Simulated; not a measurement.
**Run report: Os, geometry relaxation (part 1 of 2)**

- system: Os (I4₁/amd, 2 atoms in the cell)
- method: DFT, PBE, PAW with the program's default frozen-core files, scalar-relativistic, no spin polarisation

The structure was built on a prototype by a generator; it need not be a known phase. Its volume is 0.42 times that of the source entry. It belongs to a series of runs on one base structure; here: beta_tin relaxed under pressure, PAW files. Figures and captions count atoms from 1; the log counts them from 0 in places.

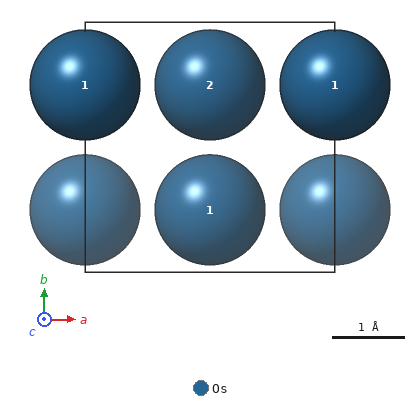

**Figure 1.** The input geometry (spheres-only view of the cell 2 times as large as that of the calculation, set on its symmetry axes, along the c axis; atoms are numbered from 1 in the order of the input). An atom can appear more than once, as a periodic image.

## Results in brief

| quantity | value |
| --- | --- |
| outcome | converged |
| space group (tolerance 0.01 Å) | I4₁/amd (141) |
| electrons treated | 32 |
| free energy | −22703.2020 eV |
| Fermi energy | 64.757 eV |
| pressure | 2399.95 GPa |
| final volume | 12.23 Å³ |
| largest force (length of the vector) at the end | under 0.001 eV/Å |
| final cell | a = 2.703 Å, b = 2.703 Å, c = 2.703 Å, α = 97.18°, β = 97.18°, γ = 138.58° |
| hardware | 1 thread of Arm Neoverse V2, 112 GiB of memory available, shared host |
| wall time | 94 s |
| peak memory | 0.49 GiB |

## Remarks

Spin–orbit coupling is left out, which matters for Os. The cell was relaxed to the target pressure of the input; what is minimised is then the enthalpy E + pV.

## Input file
```yaml
crystal:
  lattice:
    - [-1.7555720798, 1.7555720798, 0.9655646439]
    - [1.7555720798, -1.7555720798, 0.9655646439]
    - [1.7555720798, 1.7555720798, -0.9655646439]
  atoms:
    - { symbol: Os, position: [-0.375, -0.125, -0.25] }
    - { symbol: Os, position: [0.375, 0.125, 0.25] }
kpoints:
  mp_grid: { grid: [22, 22, 22] }
scf:
  occupations: { method: fermi_dirac, width: 0.1 }
hamiltonian:
  xc: pbe
  pseudopotentials: { kind: paw }
output:
  forces: true
  stress: true
  eigenvalues: true
  write_density: true
  write_potential: true
  elf: true
  volumetric_format: npy
relax:
  f_tol: 0.005
  max_steps: 40
  cell: { p_target: 2400.0, stress_tol: 1.2 }
```

Launch command:
```bash
dft run input.yaml --threads 1 --pin off --max-ram 3584MiB --backend cpu --events-out ev --progress --plain --runs-dir out
```

## What the program printed
```
Engine: dft, aarch64-unknown-linux-gnu
Pseudopotentials: kind: paw
Pseudopotential: Os, paw, valence charge 16, recommended cutoff 420 eV (normal), Os.paw
Functional definition: PBE
  parameter kappa = 0.804
  parameter beta = 0.06672455060314922
  exchange = pbe_x(kappa = kappa, mu = beta*pi^2/3)
  correlation = pbe_c(beta = beta)
Crystal: 2 atoms, lattice volume = 11.904 Å³
Basis set: ecut = 420 eV, 243 PW (Γ), exchange–correlation on 36×36×36 points (8 copies of the dense FFT grid, shifted against one another)
Bands: 20, of which v1, the nominal top of the filled ones, is band 16 counted from 1 (15 counted from 0)
Symmetry: 16 space group operations
Space group: I41/amd (ITA 141), of the structure as read, at distance tolerance 2.3e-5 Å
k-points: 834 of 10648
Non-local potential: Os, projectors of the file, l = 0: 3, l = 1: 2, l = 2: 2, l = 3: 1
PAW form: soft (Blöchl's): semilocal exchange-correlation on the pseudo side does not see the compensation charge
PAW one-centre angular grid: Os, 590 points (default); XC on 64 Gauss nodes
Initial density: superposition of atomic densities (neutral atoms: chi_scale 0, normalization atom), corrected by the library's trained network
Initial wavefunctions: pseudopotential atomic-orbital guess
Functional: x = pbe(κ = 0.804, μ = 0.2195149727645171), c = pbe(β = 0.06672455060314922)
SCF iter   1: F=—  HF=-22747.604259 eV  |F-HF|=—  |Δ(HF+E_count)|=         —  Δρ=2.06e0  dr2=1.42e2  ethr=1.77e-3  ⟨swp⟩=7.3  Hψ=98075  notcnv=0
preconditioner: auto → LDOS  [metal: Δε(μ)=0.004 eV  Ē_g=36.191 eV  σ=0.100 eV  W_gap=0.01  n_scr=4 (ndim 8)  ℏωp=56.9 eV  f_vac=0.143  D(μ)=1.05/eV (n_scr^D=16)  β→1.0]
SCF iter   2: F=—  HF=-22700.125398 eV  |F-HF|=—  |Δ(HF+E_count)|=    4.75e1  Δρ=2.55e-1  dr2=4.35e0  ethr=1.77e-3  ⟨swp⟩=4.7  Hψ=60378  notcnv=0  defer=35
preconditioner: auto → none  [metal: Δε(μ)=0.002 eV  Ē_g=23.932 eV  σ=0.100 eV  W_gap=0.01  n_scr=4 (ndim 8)  ℏωp=47.5 eV  f_vac=0.000  D(μ)=0.93/eV (n_scr^D=16)  β→0.5]
SCF iter   3: F=—  HF=-22698.029208 eV  |F-HF|=—  |Δ(HF+E_count)|=    2.10e0  Δρ=4.31e-2  dr2=4.71e-2  ethr=1.77e-3  ⟨swp⟩=3.3  Hψ=43800  notcnv=0  defer=45
SCF iter   4: F=—  HF=-22698.014427 eV  |F-HF|=—  |Δ(HF+E_count)|=   1.48e-2  Δρ=9.22e-3  dr2=1.49e-3  ethr=1.47e-4  ⟨swp⟩=2.7  Hψ=30004  notcnv=0  defer=44
SCF iter   5: F=—  HF=-22698.014489 eV  |F-HF|=—  |Δ(HF+E_count)|=   6.17e-5  Δρ=4.84e-4  dr2=6.29e-6  ethr=4.65e-6  ⟨swp⟩=1.7  Hψ=22076  notcnv=0  defer=44
SCF iter   6: F=—  HF=-22698.014508 eV  |F-HF|=—  |Δ(HF+E_count)|=   1.93e-5  Δρ=6.58e-5  dr2=1.22e-7  ethr=3.13e-10  ⟨swp⟩=14.4  Hψ=154314  notcnv=0
SCF iter   7: F=-22698.014508 eV  HF=-22698.014508 eV  |F-HF|=4.15e-10  |Δ(HF+E_count)|=   3.08e-8  Δρ=7.04e-6  dr2=1.29e-9  ethr=3.13e-10  ⟨swp⟩=9.0  Hψ=104766  notcnv=0
SCF 1 converged in 7 iterations: F = -22698.014508 eV  dr2 = 1.29e-9
  greatest PAW one-centre occupation: 1.035 electrons in one spin orbital (limit 2), on the Os atom at site 1 (counted from 0), in its partial waves of l = 1
relax step   1: F+E_penalty+E_count = -22698.01450826 eV  Δ(F+E_penalty+E_count) = +0.000e0 eV  max|allowed force component| = 5.551e-17 eV/Å  Δτ_max = 0.0000 Å  P = +2613.012 GPa  Ω = 11.904 Å³  (7 SCF iters, accepted)
Crystal: 2 atoms, lattice volume = 13.084 Å³
Basis set: ecut = 420 eV, 263 PW (Γ), exchange–correlation on 36×36×36 points (8 copies of the dense FFT grid, shifted against one another)
Initial density: handed on by an earlier stage of this run
Initial wavefunctions: those handed on with the density
iter 1 solved again at ethr=1.20e-4 eV; its pass at ethr=3.10e-3 eV (dr2=3.85e-2 eV) is discarded
SCF iter   1: F=—  HF=-22714.678259 eV  |F-HF|=—  |Δ(HF+E_count)|=         —  Δρ=2.32e-2  dr2=3.92e-2  ethr=1.20e-4  ⟨swp⟩=1.4  Hψ=107502  notcnv=0
preconditioner: auto → none  [metal: Δε(μ)=0.002 eV  Ē_g=16.110 eV  σ=0.100 eV  W_gap=0.01  n_scr=4 (ndim 8)  ℏωp=41.1 eV  f_vac=0.000  D(μ)=0.93/eV (n_scr^D=8)]
SCF iter   2: F=—  HF=-22714.676423 eV  |F-HF|=—  |Δ(HF+E_count)|=   1.84e-3  Δρ=7.30e-3  dr2=2.62e-3  ethr=1.20e-4  ⟨swp⟩=2.7  Hψ=31177  notcnv=0
SCF iter   3: F=—  HF=-22714.680768 eV  |F-HF|=—  |Δ(HF+E_count)|=   4.35e-3  Δρ=1.33e-3  dr2=3.90e-5  ethr=8.17e-6  ⟨swp⟩=2.0  Hψ=27761  notcnv=0
SCF iter   4: F=—  HF=-22714.681109 eV  |F-HF|=—  |Δ(HF+E_count)|=   3.41e-4  Δρ=8.96e-5  dr2=2.30e-7  ethr=1.22e-7  ⟨swp⟩=2.1  Hψ=30240  notcnv=0
iter 5 did not close the SCF: its close was put off for the readings that it lacked (scf_convergence_deferred on its scf_iter line)
SCF iter   5: F=-22714.681109 eV  HF=-22714.681109 eV  |F-HF|=3.86e-9  |Δ(HF+E_count)|=   2.83e-8  Δρ=1.93e-5  dr2=9.36e-9  ethr=7.19e-10  ⟨swp⟩=3.0  Hψ=31560  notcnv=0
SCF iter   6: F=-22714.681109 eV  HF=-22714.681109 eV  |F-HF|=2.55e-11  |Δ(HF+E_count)|=   3.24e-9  Δρ=1.07e-6  dr2=4.73e-11  ethr=2.92e-11  ⟨swp⟩=7.7  Hψ=111578  notcnv=0
SCF 2 converged in 6 iterations: F = -22714.681109 eV  dr2 = 4.73e-11
  greatest PAW one-centre occupation: 1.026 electrons in one spin orbital (limit 2), on the Os atom at site 1 (counted from 0), in its partial waves of l = 1
relax step   2: F+E_penalty+E_count = -22714.68110897 eV  Δ(F+E_penalty+E_count) = -1.667e1 eV  max|allowed force component| = 2.776e-17 eV/Å  Δτ_max = 0.0000 Å  P = +1935.174 GPa  Ω = 13.084 Å³  energy of the carried Pulay correction = -7.537e-3 eV  (6 SCF iters, dr2 threshold 2.00e-7 eV, rejected (line search))
Crystal: 2 atoms, lattice volume = 12.270 Å³
iter 1 solved again at ethr=4.31e-5 eV; its pass at ethr=3.10e-3 eV (dr2=1.38e-2 eV) is discarded
SCF iter   1: F=—  HF=-22703.854472 eV  |F-HF|=—  |Δ(HF+E_count)|=         —  Δρ=1.44e-2  dr2=1.41e-2  ethr=4.31e-5  ⟨swp⟩=1.6  Hψ=105497  notcnv=0
preconditioner: auto → none  [metal: Δε(μ)=0.007 eV  Ē_g=17.127 eV  σ=0.100 eV  W_gap=0.02  n_scr=4 (ndim 8)  ℏωp=42.4 eV  f_vac=0.000  D(μ)=0.84/eV (n_scr^D=8)]
SCF iter   2: F=—  HF=-22703.854852 eV  |F-HF|=—  |Δ(HF+E_count)|=   3.80e-4  Δρ=4.31e-3  dr2=8.75e-4  ethr=4.31e-5  ⟨swp⟩=2.7  Hψ=28486  notcnv=0
SCF iter   3: F=—  HF=-22703.856805 eV  |F-HF|=—  |Δ(HF+E_count)|=   1.95e-3  Δρ=7.32e-4  dr2=1.10e-5  ethr=2.74e-6  ⟨swp⟩=2.0  Hψ=28116  notcnv=0
SCF iter   4: F=—  HF=-22703.856962 eV  |F-HF|=—  |Δ(HF+E_count)|=   1.57e-4  Δρ=5.47e-5  dr2=8.26e-8  ethr=3.45e-8  ⟨swp⟩=2.0  Hψ=30371  notcnv=0
iter 5 did not close the SCF: its close was put off for the readings that it lacked (scf_convergence_deferred on its scf_iter line)
SCF iter   5: F=-22703.856962 eV  HF=-22703.856962 eV  |F-HF|=1.18e-9  |Δ(HF+E_count)|=   2.43e-8  Δρ=8.52e-6  dr2=2.00e-9  ethr=2.58e-10  ⟨swp⟩=3.0  Hψ=33098  notcnv=0
SCF iter   6: F=-22703.856962 eV  HF=-22703.856962 eV  |F-HF|=2.91e-11  |Δ(HF+E_count)|=  9.06e-10  Δρ=7.67e-7  dr2=3.05e-11  ethr=6.26e-12  ⟨swp⟩=7.5  Hψ=109265  notcnv=0
SCF 3 converged in 6 iterations: F = -22703.856962 eV  dr2 = 3.05e-11
  greatest PAW one-centre occupation: 1.031 electrons in one spin orbital (limit 2), on the Os atom at site 1 (counted from 0), in its partial waves of l = 1
relax step   3: F+E_penalty+E_count = -22703.85696188 eV  Δ(F+E_penalty+E_count) = -5.842e0 eV  max|allowed force component| = 2.776e-17 eV/Å  Δτ_max = 0.0000 Å  P = +2372.800 GPa  Ω = 12.270 Å³  energy of the carried Pulay correction = -2.410e-3 eV  (6 SCF iters, accepted)
Crystal: 2 atoms, lattice volume = 12.231 Å³
iter 1 solved again at ethr=1.77e-7 eV; its pass at ethr=3.10e-3 eV (dr2=5.67e-5 eV) is discarded
SCF iter   1: F=—  HF=-22703.282202 eV  |F-HF|=—  |Δ(HF+E_count)|=         —  Δρ=7.10e-4  dr2=3.55e-5  ethr=1.77e-7  ⟨swp⟩=2.3  Hψ=90991  notcnv=0
preconditioner: auto → none  [metal: Δε(μ)=0.006 eV  Ē_g=17.195 eV  σ=0.100 eV  W_gap=0.01  n_scr=4 (ndim 8)  ℏωp=42.5 eV  f_vac=0.000  D(μ)=0.84/eV (n_scr^D=8)]
SCF iter   2: F=—  HF=-22703.282230 eV  |F-HF|=—  |Δ(HF+E_count)|=   2.76e-5  Δρ=2.00e-4  dr2=2.00e-6  ethr=1.11e-7  ⟨swp⟩=2.6  Hψ=28723  notcnv=0
iter 3 did not close the SCF: its close was put off for the readings that it lacked (scf_convergence_deferred on its scf_iter line)
SCF iter   3: F=-22703.282235 eV  HF=-22703.282235 eV  |F-HF|=3.69e-7  |Δ(HF+E_count)|=   5.17e-6  Δρ=3.43e-5  dr2=2.43e-8  ethr=6.24e-9  ⟨swp⟩=2.0  Hψ=28462  notcnv=0
iter 4 did not close the SCF: its close was put off for the readings that it lacked (scf_convergence_deferred on its scf_iter line)
SCF iter   4: F=-22703.282235 eV  HF=-22703.282235 eV  |F-HF|=8.00e-11  |Δ(HF+E_count)|=   3.73e-7  Δρ=2.71e-6  dr2=1.96e-10  ethr=7.59e-11  ⟨swp⟩=2.0  Hψ=30417  notcnv=0
iter 5 did not close the SCF: its close was put off for the readings that it lacked (scf_convergence_deferred on its scf_iter line)
SCF iter   5: F=-22703.282235 eV  HF=-22703.282235 eV  |F-HF|=3.64e-12  |Δ(HF+E_count)|=  6.91e-11  Δρ=4.15e-7  dr2=6.03e-12  ethr=1.00e-12  ⟨swp⟩=2.7  Hψ=26922  notcnv=0
SCF iter   6: F=-22703.282235 eV  HF=-22703.282235 eV  |F-HF|=0.00e0  |Δ(HF+E_count)|=    0.00e0  Δρ=4.17e-8  dr2=7.86e-14  ethr=1.00e-12  ⟨swp⟩=5.5  Hψ=79572  notcnv=0
SCF 4 converged in 6 iterations: F = -22703.282235 eV  dr2 = 7.86e-14
relax step   4: F+E_penalty+E_count = -22703.28223530 eV  Δ(F+E_penalty+E_count) = +5.747e-1 eV  max|allowed force component| = 4.163e-17 eV/Å  Δτ_max = 0.0000 Å  P = +2396.596 GPa  Ω = 12.231 Å³  energy of the carried Pulay correction = -2.158e-3 eV  (6 SCF iters, dr2 threshold 2.00e-7 eV, accepted)
Crystal: 2 atoms, lattice volume = 12.225 Å³
iter 1 solved again at ethr=5.68e-9 eV; its pass at ethr=3.10e-3 eV (dr2=1.82e-6 eV) is discarded
SCF iter   1: F=—  HF=-22703.199873 eV  |F-HF|=—  |Δ(HF+E_count)|=         —  Δρ=1.22e-4  dr2=1.07e-6  ethr=5.68e-9  ⟨swp⟩=3.0  Hψ=93317  notcnv=0
preconditioner: auto → none  [metal: Δε(μ)=0.008 eV  Ē_g=17.204 eV  σ=0.100 eV  W_gap=0.02  n_scr=4 (ndim 8)  ℏωp=42.5 eV  f_vac=0.000  D(μ)=0.84/eV (n_scr^D=8)]
iter 2 did not close the SCF: its close was put off for the readings that it lacked (scf_convergence_deferred on its scf_iter line)
SCF iter   2: F=-22703.199900 eV  HF=-22703.199900 eV  |F-HF|=9.07e-8  |Δ(HF+E_count)|=   2.64e-5  Δρ=3.80e-5  dr2=7.22e-8  ethr=3.34e-9  ⟨swp⟩=2.8  Hψ=28626  notcnv=0
iter 3 did not close the SCF: its close was put off for the readings that it lacked (scf_convergence_deferred on its scf_iter line)
SCF iter   3: F=-22703.199900 eV  HF=-22703.199900 eV  |F-HF|=7.40e-9  |Δ(HF+E_count)|=   1.01e-7  Δρ=6.47e-6  dr2=8.26e-10  ethr=2.26e-10  ⟨swp⟩=2.0  Hψ=28095  notcnv=0
iter 4 did not close the SCF: its close was put off for the readings that it lacked (scf_convergence_deferred on its scf_iter line)
SCF iter   4: F=-22703.199900 eV  HF=-22703.199900 eV  |F-HF|=0.00e0  |Δ(HF+E_count)|=   7.51e-9  Δρ=4.81e-7  dr2=9.97e-12  ethr=2.58e-12  ⟨swp⟩=2.0  Hψ=30322  notcnv=0
iter 5 did not close the SCF: its close was put off for the readings that it lacked (scf_convergence_deferred on its scf_iter line)
SCF iter   5: F=-22703.199900 eV  HF=-22703.199900 eV  |F-HF|=7.28e-12  |Δ(HF+E_count)|=  3.64e-12  Δρ=1.14e-7  dr2=2.96e-13  ethr=1.00e-12  ⟨swp⟩=1.0  Hψ=16682  notcnv=0
SCF iter   6: F=-22703.199900 eV  HF=-22703.199900 eV  |F-HF|=0.00e0  |Δ(HF+E_count)|=  7.28e-12  Δρ=1.27e-8  dr2=6.72e-15  ethr=1.00e-12  ⟨swp⟩=4.9  Hψ=71444  notcnv=0
SCF 5 converged in 6 iterations: F = -22703.199900 eV  dr2 = 6.72e-15
  greatest PAW one-centre occupation: 1.032 electrons in one spin orbital (limit 2), on the Os atom at site 1 (counted from 0), in its partial waves of l = 1
relax step   5: F+E_penalty+E_count = -22703.19989983 eV  Δ(F+E_penalty+E_count) = +8.234e-2 eV  max|allowed force component| = 1.388e-17 eV/Å  Δτ_max = 0.0000 Å  P = +2400.036 GPa  Ω = 12.225 Å³  energy of the carried Pulay correction = -2.122e-3 eV  (6 SCF iters, dr2 threshold 2.00e-7 eV, accepted)
Basis set: ecut = 420 eV, 243 PW (Γ), exchange–correlation on 40×40×40 points (8 copies of the dense FFT grid, shifted against one another)
Initial wavefunctions: pseudopotential atomic-orbital guess (no wavefunctions were taken with the density)
iter 1 solved again at ethr=3.51e-8 eV; its pass at ethr=3.10e-3 eV (dr2=1.12e-5 eV) is discarded
SCF iter   1: F=—  HF=-22703.201984 eV  |F-HF|=—  |Δ(HF+E_count)|=         —  Δρ=5.58e-4  dr2=2.21e-6  ethr=3.51e-8  ⟨swp⟩=4.2  Hψ=135610  notcnv=0
SCF iter   2: F=—  HF=-22703.201991 eV  |F-HF|=—  |Δ(HF+E_count)|=   6.84e-6  Δρ=2.75e-4  dr2=4.79e-7  ethr=6.90e-9  ⟨swp⟩=1.1  Hψ=17229  notcnv=0
iter 3 did not close the SCF: its close was put off for the readings that it lacked (scf_convergence_deferred on its scf_iter line)
SCF iter   3: F=-22703.201994 eV  HF=-22703.201994 eV  |F-HF|=9.94e-9  |Δ(HF+E_count)|=   3.14e-6  Δρ=1.52e-5  dr2=1.93e-9  ethr=1.50e-9  ⟨swp⟩=2.2  Hψ=25054  notcnv=0
iter 4 did not close the SCF: its close was put off for the readings that it lacked (scf_convergence_deferred on its scf_iter line)
SCF iter   4: F=-22703.201994 eV  HF=-22703.201994 eV  |F-HF|=1.46e-10  |Δ(HF+E_count)|=   9.99e-9  Δρ=2.42e-6  dr2=9.46e-11  ethr=6.04e-12  ⟨swp⟩=2.4  Hψ=26544  notcnv=0
iter 5 did not close the SCF: its close was put off for the readings that it lacked (scf_convergence_deferred on its scf_iter line)
SCF iter   5: F=-22703.201994 eV  HF=-22703.201994 eV  |F-HF|=1.46e-11  |Δ(HF+E_count)|=  1.67e-10  Δρ=2.21e-7  dr2=2.60e-12  ethr=1.00e-12  ⟨swp⟩=2.0  Hψ=26104  notcnv=0
SCF iter   6: F=-22703.201994 eV  HF=-22703.201994 eV  |F-HF|=7.28e-12  |Δ(HF+E_count)|=    0.00e0  Δρ=5.27e-8  dr2=1.36e-13  ethr=1.00e-12  ⟨swp⟩=5.6  Hψ=80232  notcnv=0
SCF 6 converged in 6 iterations: F = -22703.201994 eV  dr2 = 1.36e-13
relax step   6: F+E_penalty+E_count = -22703.20199373 eV  Δ(F+E_penalty+E_count) = -2.094e-3 eV  max|allowed force component| = 4.163e-17 eV/Å  Δτ_max = 0.0000 Å  P = +2399.953 GPa  Ω = 12.225 Å³  stress off target by 1.14e-1 GPa  SCF on the basis re-selected at this cell (its energy is not comparable with the rows above)  (6 SCF iters)
```
